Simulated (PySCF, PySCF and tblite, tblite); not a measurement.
**C₅H₆ClN: a path driven as rotation about a bond, and NMR exchange**

Aim: the barrier and rate of rotation about a bond in C₅H₆ClN (`[H]/N=C\C(C=C)=C/Cl`), and what it does to NMR lines.

Programs: PySCF 2.14.0 with density-fitted response routines of our own, and tblite 0.8.0. All values are computed, except where a source is named. Atoms count from 0 throughout.

## (1) The starting structure

13 atoms, charge 0, multiplicity 1; geometry from: force field or distance geometry start.

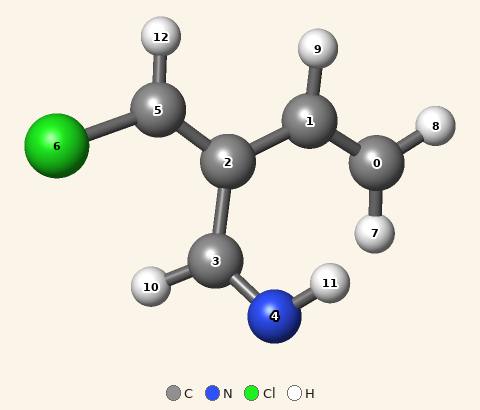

The starting geometry (carbon grey, nitrogen blue, chlorine green, hydrogen white), atoms numbered.

## (2) GFN2-xTB relaxation, start minimum

The job: settings as JSON, then the geometry in Å.

```
{"job": {"xc": "GFN2-xTB", "basis": "xTB", "kind": "relax"}, "charge": 0, "multiplicity": 1}
C      0.800300     1.222600     1.365300
C     -0.270400     0.483100     1.011200
C     -0.455000    -0.202200    -0.249400
C      0.650300    -0.369500    -1.235500
N      1.849700    -0.760600    -0.929000
C     -1.678900    -0.670900    -0.592300
Cl    -2.085000    -1.499700    -2.035800
H      1.636900     1.410400     0.704200
H      0.840300     1.696800     2.343600
H     -1.075300     0.384300     1.753500
H      0.405300    -0.176900    -2.286000
H      1.926500    -0.939300     0.073100
H     -2.549200    -0.577500     0.059400
```

Started as:

```bash
> OMP_NUM_THREADS=1 python ens_run.py task.json out
```

One launch serves the whole session.

The log of the run:

```text
step      E/eV     max force
  0    -575.28354    2.712
  1    -575.33568    2.655
  2    -575.38439    0.391
  3    -575.39420    0.252
  4    -575.40798    0.261
  5    -575.41058    0.150
  6    -575.41421    0.170
  7    -575.41698    0.131
  8    -575.41782    0.093
  9    -575.41835    0.074
 10    -575.41892    0.086
 11    -575.41958    0.085
 12    -575.42014    0.068
 13    -575.42059    0.054
 14    -575.42099    0.069
 15    -575.42133    0.060
 16    -575.42156    0.034
 17    -575.42168    0.026
 18    -575.42177    0.027
 19    -575.42190    0.036
 20    -575.42205    0.040
 21    -575.42222    0.030
 22    -575.42238    0.030
 23    -575.42254    0.032
 24    -575.42271    0.037
 25    -575.42285    0.031
 26    -575.42294    0.029
 27    -575.42299    0.029
 28    -575.42305    0.024
 29    -575.42314    0.026
 30    -575.42325    0.028
 31    -575.42338    0.037
 32    -575.42355    0.040
 33    -575.42375    0.051
 34    -575.42399    0.049
 35    -575.42422    0.034
 36    -575.42443    0.033
 37    -575.42466    0.050
 38    -575.42495    0.061
 39    -575.42526    0.050
 40    -575.42550    0.032
 41    -575.42569    0.042
 42    -575.42588    0.044
 43    -575.42611    0.042
 44    -575.42632    0.038
 45    -575.42646    0.031
 46    -575.42657    0.027
 47    -575.42667    0.030
 48    -575.42678    0.033
 49    -575.42688    0.028
 50    -575.42696    0.021
 51    -575.42703    0.027
 52    -575.42713    0.033
 53    -575.42726    0.033
 54    -575.42738    0.031
 55    -575.42747    0.027
 56    -575.42753    0.020
 57    -575.42755    0.013
 58    -575.42757    0.009
 59    -575.42758    0.012
 60    -575.42760    0.015
 61    -575.42763    0.016
 62    -575.42765    0.018
 63    -575.42768    0.018
 64    -575.42771    0.018
 65    -575.42775    0.017
 66    -575.42780    0.017
 67    -575.42783    0.016
 68    -575.42784    0.017
 69    -575.42786    0.014
 70    -575.42787    0.011
 71    -575.42789    0.009
 72    -575.42790    0.008
 73    -575.42790    0.007
 74    -575.42791    0.009
 75    -575.42792    0.012
 76    -575.42794    0.012
 77    -575.42796    0.010
 78    -575.42797    0.009
 79    -575.42799    0.010
 80    -575.42800    0.008
 81    -575.42801    0.006
 82    -575.42801    0.005
 83    -575.42801    0.004
 84    -575.42802    0.004
 85    -575.42802    0.002
```

Gain 0.144 eV; displacement 0.15 Å root mean square.

## (3) Relaxed scan, rotation

The job: settings as JSON, then the geometry in Å.

```
{"job": {"xc": "GFN2-xTB", "basis": "xTB", "coordinate": [["t", [2, 3, 4, 11], 0.5], ["t", [10, 3, 4, 11], 0.5]], "kind": "drive"}, "charge": 0, "multiplicity": 1}
C      0.764537     1.203999     1.333782
C     -0.253733     0.405043     1.036150
C     -0.473870    -0.217673    -0.267654
C      0.661767    -0.454073    -1.178615
N      1.859375    -0.695676    -0.885689
C     -1.718308    -0.590011    -0.605612
Cl    -2.134192    -1.338886    -2.087310
H      1.520649     1.469532     0.613928
H      0.863603     1.639774     2.313099
H     -1.013674     0.201685     1.779775
H      0.418069    -0.452506    -2.237960
H      2.062751    -0.723555     0.113457
H     -2.561363    -0.447167     0.054921
```

The log of the run:

```text
point  coordinate     E/eV
  0    -75.400     -575.36801
  1    -61.400     -575.19437
  2    -47.100     -574.92365
  3    -31.900     -574.59409
  4    -14.300     -574.45367
  5      0.700     -574.45361
  6     15.500     -574.45213
  7     33.400     -574.59948
  8     48.500     -574.93139
  9     62.700     -575.19044
 10     76.700     -575.35018
 11     90.700     -575.39960
```

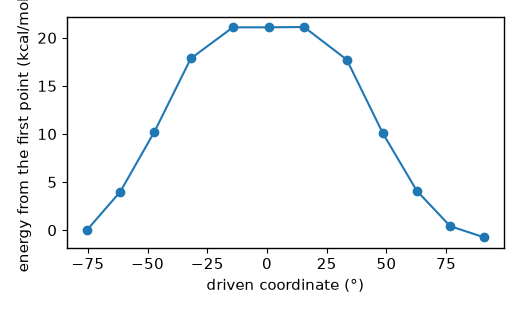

Energy along the scan.

## (4) Nudged elastic band, leg 1

Changed since step 3:

```diff
@@ -1,2 +1,2 @@
-{"job": {"xc": "GFN2-xTB", "basis": "xTB", "coordinate": [["t", [2, 3, 4, 11], 0.5], ["t", [10, 3, 4, 11], 0.5]], "kind": "drive"}, "charge": 0, "multiplicity": 1}
+{"job": {"xc": "GFN2-xTB", "basis": "xTB", "kind": "neb"}, "charge": 0, "multiplicity": 1}
 C      0.764537     1.203999     1.333782
```

The log of the run:

```text
image   E - E0 / eV
  0       0.0000
  1       0.3544
  2       4.8230
  3       3.3076
  4       0.0978
  5       0.0264
  6       0.0213
```

The run did not converge, so its numbers are no properties of the molecule.

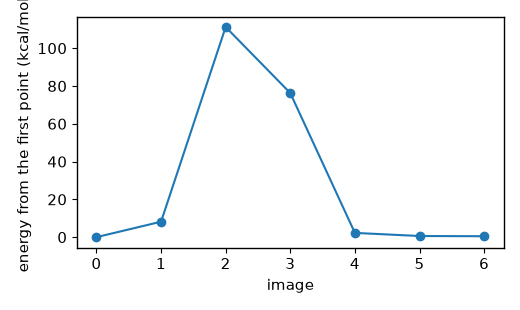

Energy along the band.

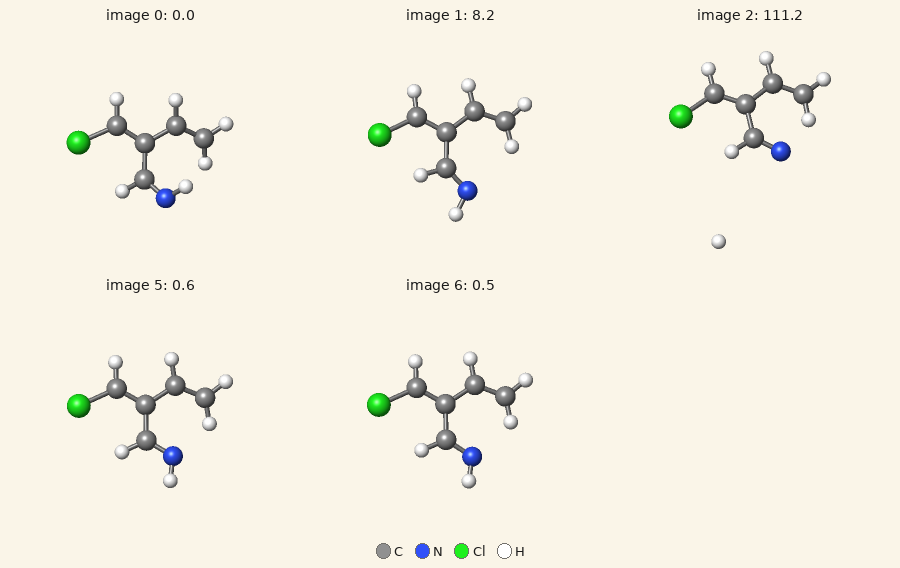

Images along the band, with energies in kcal/mol.

## (5) Saddle search, leg 1

The job: settings as JSON, then the geometry in Å.

```
{"job": {"xc": "GFN2-xTB", "basis": "xTB", "kind": "saddle"}, "charge": 0, "multiplicity": 1}
C      0.706044     1.096562     1.474187
C     -0.367463     0.430795     1.065866
C     -0.523884    -0.192110    -0.242639
C      0.649430    -0.391037    -1.135573
N      1.807273    -0.559379    -0.761295
C     -1.748843    -0.582308    -0.624865
Cl    -2.102623    -1.346679    -2.117208
H      1.562943     1.231815     0.838103
H      0.753410     1.536435     2.456259
H     -1.222405     0.335006     1.724268
H      0.379860    -0.388873    -2.208267
H      2.727642    -0.716414    -0.468612
H     -2.621383    -0.453813    -0.000224
```

The log of the run:

```text
step      E/eV     max force
  0    -574.45213   0.0431
  1    -574.45356   0.0866
  2    -574.45301   0.0222
  3    -574.45365   0.0446
  4    -574.45389   0.0353
  5    -574.45396   0.0213
  6    -574.45397   0.0000
lowest wavenumbers (cm-1): -1120.7 61.0 99.7 187.6 191.9 222.2
```

Point group C1; 1 imaginary mode, 1121i cm⁻¹, carried by H11, N4. Steps downhill from it reached both ends.

At the saddle the angle C3–N4–H11 (178°) is nearly straight.

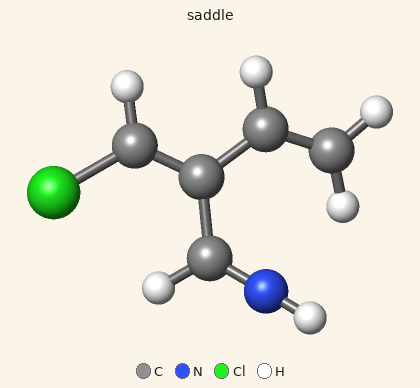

The saddle point.

## (6) DFT refinement, start: B3LYP-D3(BJ)/def2-SVP

The job: settings as JSON, then the geometry in Å.

```
{"job": {"xc": "B3LYP", "basis": "def2-SVP", "kind": "refine"}, "charge": 0, "multiplicity": 1}
C      0.764537     1.203999     1.333782
C     -0.253733     0.405043     1.036150
C     -0.473870    -0.217673    -0.267654
C      0.661767    -0.454073    -1.178615
N      1.859375    -0.695676    -0.885689
C     -1.718308    -0.590011    -0.605612
Cl    -2.134192    -1.338886    -2.087310
H      1.520649     1.469532     0.613928
H      0.863603     1.639774     2.313099
H     -1.013674     0.201685     1.779775
H      0.418069    -0.452506    -2.237960
H      2.062751    -0.723555     0.113457
H     -2.561363    -0.447167     0.054921
```

The log of the run:

```text
step      E/eV     max force
  0    -19285.69198   1.4219
  1    -19285.75810   0.6414
  2    -19285.77027   0.2590
  3    -19285.76980   0.2874
  4    -19285.77285   0.0291
  5    -19285.77292   0.0168
  6    -19285.77295   0.0046
```

Run time: 97 s. Hardware: 1 thread of Intel Xeon Platinum 8488C, shared host; peak memory 0.62 GiB.

The energy fell by 0.081 eV, and the atoms moved 0.09 Å (root mean square).

**DFT refinement, saddle of leg 1: B3LYP-D3(BJ)/def2-SVP**

The job: settings as JSON, then the geometry in Å.

```
{"job": {"xc": "B3LYP", "basis": "def2-SVP", "kind": "refine"}, "charge": 0, "multiplicity": 1}
C      0.700937     1.097405     1.472753
C     -0.356501     0.402288     1.072568
C     -0.519669    -0.200472    -0.245799
C      0.651353    -0.436954    -1.129537
N      1.819129    -0.523523    -0.756695
C     -1.755079    -0.547806    -0.637610
Cl    -2.135631    -1.288646    -2.135591
H      1.542841     1.273409     0.827495
H      0.751386     1.516195     2.463399
H     -1.195813     0.269253     1.744755
H      0.374247    -0.547109    -2.194321
H      2.747691    -0.626641    -0.465030
H     -2.624893    -0.387398    -0.016387
```

The log of the run:

```text
step      E/eV     max force
  0    -19284.53619   0.8144
  1    -19284.59855   0.3544
  2    -19284.62049   0.1345
  3    -19284.62811   0.2418
  4    -19284.62525   0.1333
  5    -19284.62982   0.1067
  6    -19284.63257   0.4773
  7    -19284.63180   0.0856
  8    -19284.63474   0.1108
  9    -19284.63702   0.1042
 10    -19284.63987   0.2744
 11    -19284.63875   0.0816
 12    -19284.64051   0.3026
 13    -19284.63957   0.1213
 14    -19284.64023   0.1443
 15    -19284.64098   0.1772
 16    -19284.64180   0.1212
 17    -19284.64279   0.1199
 18    -19284.64403   0.1035
 19    -19284.64496   0.3033
 20    -19284.64488   0.0557
 21    -19284.64576   0.0319
 22    -19284.64651   0.1018
 23    -19284.64625   0.0351
 24    -19284.64663   0.0600
```

It took 6.9 min on 1 thread of Intel Xeon Platinum 8488C, shared host; peak memory 0.61 GiB.

Diagnosis: The run ended before it met its thresholds. Numbers from the part that failed are no properties of the molecule.

## (7) Shieldings, start: PBE0/pcSseg-1

The job: settings as JSON, then the geometry in Å.

```
{"job": {"kind": "nmr", "xc": "PBE0", "basis": "pcSseg-1", "pop": false}, "charge": 0, "multiplicity": 1}
C      0.764537     1.203999     1.333782
C     -0.253733     0.405043     1.036150
C     -0.473870    -0.217673    -0.267654
C      0.661767    -0.454073    -1.178615
N      1.859375    -0.695676    -0.885689
C     -1.718308    -0.590011    -0.605612
Cl    -2.134192    -1.338886    -2.087310
H      1.520649     1.469532     0.613928
H      0.863603     1.639774     2.313099
H     -1.013674     0.201685     1.779775
H      0.418069    -0.452506    -2.237960
H      2.062751    -0.723555     0.113457
H     -2.561363    -0.447167     0.054921
```

The log of the run:

```text
coarse grid: 11840 points
cycle   1  E = -708.4348117735  dE =  1.010e+00  |g| = 4.480e-01  |ddm| = 3.462e+00
cycle   2  E = -708.3394485667  dE =  9.536e-02  |g| = 7.709e-01  |ddm| = 1.377e+00
cycle   3  E = -708.4837059460  dE = -1.443e-01  |g| = 1.110e-01  |ddm| = 9.595e-01
cycle   4  E = -708.4868129942  dE = -3.107e-03  |g| = 3.355e-02  |ddm| = 1.406e-01
cycle   5  E = -708.4870560160  dE = -2.430e-04  |g| = 1.543e-02  |ddm| = 5.152e-02
cycle   6  E = -708.4871145403  dE = -5.852e-05  |g| = 3.552e-03  |ddm| = 1.802e-02
cycle   7  E = -708.4871173246  dE = -2.784e-06  |g| = 1.211e-03  |ddm| = 3.904e-03
final grid: 111016 points
cycle   8  E = -708.5268146346  dE = -4.227e-05  |g| = 7.725e-03  |ddm| = 3.448e-02
cycle   9  E = -708.5268128971  dE =  1.737e-06  |g| = 8.118e-03  |ddm| = 1.541e-02
cycle  10  E = -708.5268287066  dE = -1.581e-05  |g| = 1.450e-03  |ddm| = 8.667e-03
cycle  11  E = -708.5268291174  dE = -4.108e-07  |g| = 4.611e-04  |ddm| = 1.625e-03
cycle  12  E = -708.5268291632  dE = -4.578e-08  |g| = 1.096e-04  |ddm| = 5.550e-04
cycle  13  E = -708.5268291656  dE = -2.421e-09  |g| = 4.476e-05  |ddm| = 1.698e-04
cycle  14  E = -708.5268291660  dE = -4.538e-10  |g| = 1.604e-05  |ddm| = 5.840e-05
converged SCF energy = -708.5268291660

GIAO shielding tensors (ppm)
atom      isotropic    diamagn.    paramagn.     s11        s22        s33       span
  0 C       59.481     255.930    -196.449    -52.320     59.999    170.764    223.085
  1 C       47.744     253.594    -205.851    -68.558     59.889    151.900    220.457
  2 C       42.913     261.123    -218.210    -56.695     43.109    142.325    199.020
  3 C       19.378     246.971    -227.594    -93.798     24.515    127.417    221.215
  4 N     -105.468     325.521    -430.989   -447.228   -130.125    260.950    708.178
  5 C       48.839     250.628    -201.789    -36.632     60.691    122.458    159.091
  6 Cl     748.149    1146.087    -397.939    519.977    801.011    923.458    403.480
  7 H       26.010      32.548      -6.538     22.587     25.284     30.159      7.572
  8 H       25.985      29.412      -3.427     23.379     25.577     28.998      5.619
  9 H       25.365      31.971      -6.606     23.189     24.033     28.874      5.685
 10 H       22.880      28.794      -5.914     19.503     21.318     27.818      8.315
 11 H       20.320      35.459     -15.139      8.872     24.114     27.974     19.102
 12 H       25.276      30.564      -5.288     20.572     25.265     29.990      9.417
```

It took 29 s on 1 thread of Intel Xeon Platinum 8488C, shared host; peak memory 0.73 GiB.

Key values: HOMO -7.06 eV, LUMO -1.70 eV; dipole 2.90 D.

## (8) Shieldings, saddle of leg 1: PBE0/pcSseg-1

The job: settings as JSON, then the geometry in Å.

```
{"job": {"kind": "nmr", "xc": "PBE0", "basis": "pcSseg-1", "pop": false}, "charge": 0, "multiplicity": 1}
C      0.700937     1.097405     1.472753
C     -0.356501     0.402288     1.072568
C     -0.519669    -0.200472    -0.245799
C      0.651353    -0.436954    -1.129537
N      1.819129    -0.523523    -0.756695
C     -1.755079    -0.547806    -0.637610
Cl    -2.135631    -1.288646    -2.135591
H      1.542841     1.273409     0.827495
H      0.751386     1.516195     2.463399
H     -1.195813     0.269253     1.744755
H      0.374247    -0.547109    -2.194321
H      2.747691    -0.626641    -0.465030
H     -2.624893    -0.387398    -0.016387
```

The log of the run:

```text
coarse grid: 11840 points
cycle   1  E = -708.3844831677  dE =  1.095e+00  |g| = 4.899e-01  |ddm| = 3.495e+00
cycle   2  E = -708.2700124242  dE =  1.145e-01  |g| = 8.393e-01  |ddm| = 1.227e+00
cycle   3  E = -708.4393881905  dE = -1.694e-01  |g| = 1.261e-01  |ddm| = 9.858e-01
cycle   4  E = -708.4436161178  dE = -4.228e-03  |g| = 3.577e-02  |ddm| = 1.783e-01
cycle   5  E = -708.4438773281  dE = -2.612e-04  |g| = 1.831e-02  |ddm| = 5.695e-02
cycle   6  E = -708.4439606872  dE = -8.336e-05  |g| = 3.716e-03  |ddm| = 2.090e-02
cycle   7  E = -708.4439639980  dE = -3.311e-06  |g| = 1.369e-03  |ddm| = 5.675e-03
final grid: 111016 points
cycle   8  E = -708.4838114710  dE = -3.203e-05  |g| = 7.242e-03  |ddm| = 3.425e-02
cycle   9  E = -708.4838097034  dE =  1.768e-06  |g| = 7.591e-03  |ddm| = 1.438e-02
cycle  10  E = -708.4838240293  dE = -1.433e-05  |g| = 1.180e-03  |ddm| = 8.361e-03
cycle  11  E = -708.4838243052  dE = -2.759e-07  |g| = 3.648e-04  |ddm| = 1.473e-03
cycle  12  E = -708.4838243373  dE = -3.216e-08  |g| = 1.027e-04  |ddm| = 4.261e-04
cycle  13  E = -708.4838243400  dE = -2.700e-09  |g| = 3.583e-05  |ddm| = 1.412e-04
cycle  14  E = -708.4838243403  dE = -2.683e-10  |g| = 1.473e-05  |ddm| = 4.593e-05
converged SCF energy = -708.4838243403

GIAO shielding tensors (ppm)
atom      isotropic    diamagn.    paramagn.     s11        s22        s33       span
  0 C       59.309     254.710    -195.402    -53.952     57.809    174.070    228.022
  1 C       49.203     251.894    -202.692    -65.171     63.382    149.397    214.569
  2 C       45.089     259.097    -214.008    -65.013     45.489    154.791    219.804
  3 C       37.417     244.711    -207.294    -20.622     11.483    121.389    142.011
  4 N     -189.175     326.983    -516.157   -857.438    -58.617    348.531   1205.968
  5 C       41.484     250.112    -208.629    -49.941     55.068    119.323    169.264
  6 Cl     777.883    1145.822    -367.940    552.294    831.500    949.853    397.560
  7 H       25.776      32.645      -6.869     21.421     25.602     30.304      8.882
  8 H       26.122      29.061      -2.939     23.481     25.863     29.023      5.542
  9 H       25.577      31.376      -5.800     23.126     24.217     29.386      6.260
 10 H       21.393      27.286      -5.893     16.003     23.402     24.774      8.771
 11 H        6.995      33.561     -26.566    -25.155     22.380     23.761     48.916
 12 H       24.768      30.183      -5.414     20.378     23.666     30.261      9.883
```

Run time: 31 s. Hardware: 1 thread of Intel Xeon Platinum 8488C, shared host; peak memory 0.81 GiB.

This run: HOMO -6.07 eV, LUMO -1.50 eV; dipole 1.46 D.

Orbitals, density, ELF and potential are computed afterwards from the orbital file.

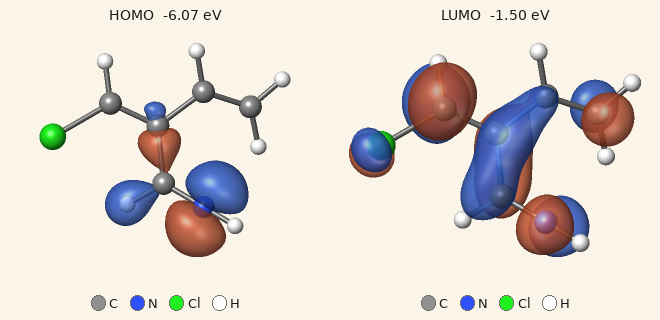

PBE0/pcSseg-1 orbitals near the gap, drawn at the value that encloses 70 % of each; the two colours are the two signs.

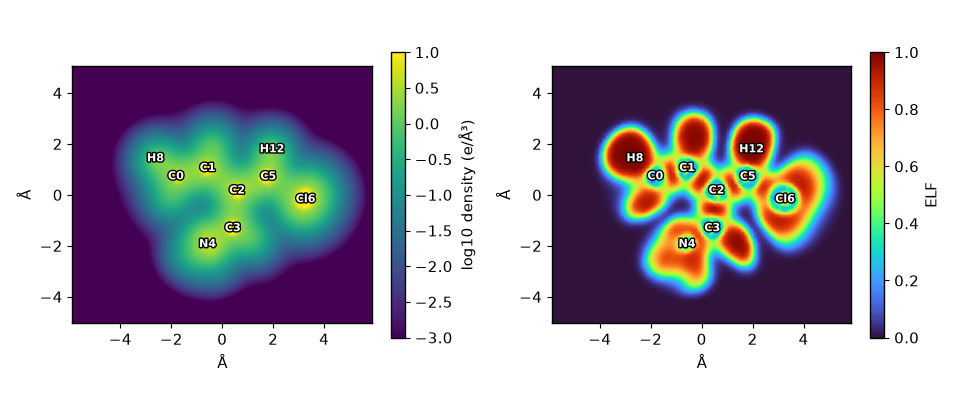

Density (left) and ELF (right) in a plane through or near 9 of the atoms.

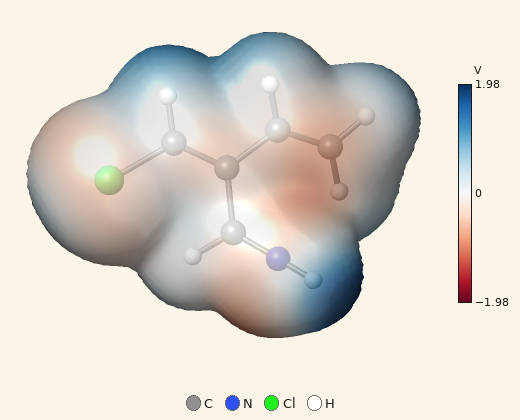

The potential that a unit positive charge feels on the 0.002 e/bohr³ surface, from -0.84 V near N4 to 1.98 V near H11.

## (9) Shieldings, end: PBE0/pcSseg-1

The job: settings as JSON, then the geometry in Å.

```
{"job": {"kind": "nmr", "xc": "PBE0", "basis": "pcSseg-1", "pop": false}, "charge": 0, "multiplicity": 1}
C      0.657717     0.861683     1.725159
C     -0.429205     0.431259     1.096750
C     -0.476295    -0.166711    -0.234227
C      0.713794    -0.371637    -1.059149
N      1.878828    -0.061558    -0.689382
C     -1.686705    -0.535662    -0.698440
Cl    -2.001060    -1.251536    -2.220070
H      1.628669     0.792678     1.270657
H      0.590311     1.292014     2.710374
H     -1.397019     0.512150     1.578301
H      0.491399    -0.823965    -2.034223
H      2.610241    -0.262097    -1.367647
H     -2.583017    -0.396969    -0.111657
```

The log of the run:

```text
coarse grid: 11840 points
cycle   1  E = -708.4281522397  dE =  1.028e+00  |g| = 4.835e-01  |ddm| = 3.548e+00
cycle   2  E = -708.2753513355  dE =  1.528e-01  |g| = 9.107e-01  |ddm| = 1.685e+00
cycle   3  E = -708.4875477288  dE = -2.122e-01  |g| = 1.085e-01  |ddm| = 1.188e+00
cycle   4  E = -708.4904511742  dE = -2.903e-03  |g| = 3.981e-02  |ddm| = 1.414e-01
cycle   5  E = -708.4908226232  dE = -3.714e-04  |g| = 1.459e-02  |ddm| = 5.888e-02
cycle   6  E = -708.4908755132  dE = -5.289e-05  |g| = 3.925e-03  |ddm| = 1.901e-02
cycle   7  E = -708.4908789064  dE = -3.393e-06  |g| = 1.453e-03  |ddm| = 4.296e-03
final grid: 111016 points
cycle   8  E = -708.5302498417  dE = -3.137e-05  |g| = 7.464e-03  |ddm| = 3.454e-02
cycle   9  E = -708.5302454161  dE =  4.426e-06  |g| = 8.620e-03  |ddm| = 1.595e-02
cycle  10  E = -708.5302625826  dE = -1.717e-05  |g| = 1.633e-03  |ddm| = 9.683e-03
cycle  11  E = -708.5302631232  dE = -5.406e-07  |g| = 4.727e-04  |ddm| = 1.772e-03
cycle  12  E = -708.5302631713  dE = -4.806e-08  |g| = 1.095e-04  |ddm| = 5.559e-04
cycle  13  E = -708.5302631735  dE = -2.175e-09  |g| = 5.595e-05  |ddm| = 1.695e-04
cycle  14  E = -708.5302631742  dE = -7.826e-10  |g| = 1.607e-05  |ddm| = 7.209e-05
converged SCF energy = -708.5302631742

GIAO shielding tensors (ppm)
atom      isotropic    diamagn.    paramagn.     s11        s22        s33       span
  0 C       53.769     254.337    -200.569    -58.889     45.755    174.440    233.328
  1 C       49.881     251.875    -201.993    -61.224     68.259    142.609    203.833
  2 C       45.856     258.238    -212.381    -62.590     33.825    166.334    228.924
  3 C       16.337     246.594    -230.257    -97.387     19.856    126.542    223.929
  4 N     -104.267     321.435    -425.702   -489.709    -67.699    244.606    734.316
  5 C       38.915     250.323    -211.408    -48.447     52.377    112.815    161.263
  6 Cl     759.246    1146.278    -387.032    533.482    857.663    886.593    353.111
  7 H       23.395      31.268      -7.873     18.331     23.599     28.254      9.922
  8 H       25.862      28.696      -2.834     23.411     25.383     28.791      5.380
  9 H       25.336      31.679      -6.343     22.943     23.634     29.431      6.488
 10 H       22.335      29.368      -7.033     17.517     19.826     29.663     12.145
 11 H       19.981      29.221      -9.240     10.254     24.379     25.310     15.056
 12 H       24.956      30.355      -5.400     20.586     24.316     29.965      9.378
```

Wall time 23 s (1 thread of Intel Xeon Platinum 8488C, shared host); peak memory 0.74 GiB.

Key values: HOMO -6.83 eV, LUMO -1.76 eV; dipole 0.64 D.

[end of part 1 of 2]
